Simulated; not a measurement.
Sb: single-point calculation

The run: single-point calculation of Sb (P6/mmm, 3 atoms in the cell). Method and program: DFT, PBE, all-electron datasets made for the crystal.

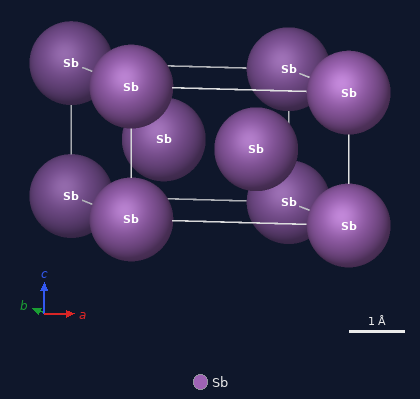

Figure 1. The input geometry (spheres-only view of the cell of the calculation, seen slightly off an axis).

### What the run reported

| quantity | value |
| --- | --- |
| outcome | refused by the program |
| space group (tolerance 0.01 Å) | P6/mmm (191) |
| hardware | 1 thread of Arm Neoverse V1, 24 GiB of memory available, shared host |

Settings chosen away from the usual ones: kpoints.mp_grid.shift = [0.5, 0.5, 0.5], scf.algorithm = "direct_min", magnetization = null. The program refused the input: “hamiltonian.pseudopotentials.datasets: crystal, beside a feature not held to (scf.algorithm: direct_min / scf.convergence.dm_fallback; scf.algorithm: direct_min) — the datasets of this kind: all_electron run are made for its crystal, and no such run has been held to what stands beside, or a reason given rules it out …”

### Input
```yaml
crystal:
  lattice:
    - [4.1030624751, 0.0, 0.0]
    - [-2.0515312375, 3.5533563367, 0.0]
    - [0.0, 0.0, 2.4441469963]
  atoms:
    - { symbol: Sb, position: [0.0, 0.0, 0.0] }
    - { symbol: Sb, position: [0.3333333333, 0.6666666667, 0.5] }
    - { symbol: Sb, position: [0.6666666667, 0.3333333333, 0.5] }
kpoints:
  mp_grid: { grid: [7, 7, 9], shift: [0.5, 0.5, 0.5] }
scf:
  occupations: { method: fermi_dirac, width: 0.1 }
  algorithm: direct_min
hamiltonian:
  xc: pbe
  pseudopotentials: { kind: all_electron, datasets: crystal }
output:
  forces: true
  stress: true
  eigenvalues: true
```

Launched with:
```bash
dft run input.yaml --threads 1 --pin off --max-ram 3072MiB --backend cpu --events-out ev --progress --plain --runs-dir out
```

### The program's output
```
Error: hamiltonian.pseudopotentials.datasets: crystal, beside a feature not held to (scf.algorithm: direct_min / scf.convergence.dm_fallback; scf.algorithm: direct_min) — the datasets of this kind: all_electron run are made for its crystal, and no such run has been held to what stands beside, or a reason given rules it out; change each as told or leave it out, or set another kind (and leave the keys of all_electron out)
```

Run time: the run behind this (3 atoms in its input) lasted 0.43 s of wall time on one thread of Arm Neoverse V1. The machine was shared, and the program was a development build.
